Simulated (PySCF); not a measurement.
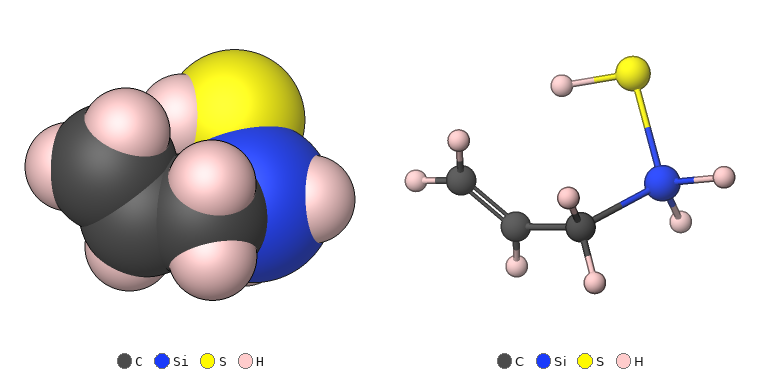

Both panels show the same species.

The computed structure is the end point of a GFN2-xTB optimisation. No frequency run is at hand to confirm it as a minimum.

Identify the structure.

Formula C₃H₈SSi. As SMILES it reads `C=CC[SiH2]S`. It has no ring. Among its groups: alkene, Si–H bond. This geometry has C1 symmetry. Coordination: 2 C trigonal planar; 1 C tetrahedral; 1 Si tetrahedral; 1 S bent.

Cost: the TDDFT CAM-B3LYP/def2-SVPD run behind this (13 atoms in its input) needed 37 s (wall time) on one thread of Intel Xeon at 2.7 GHz, with a peak memory of 0.76 GiB. The host was shared with other jobs.
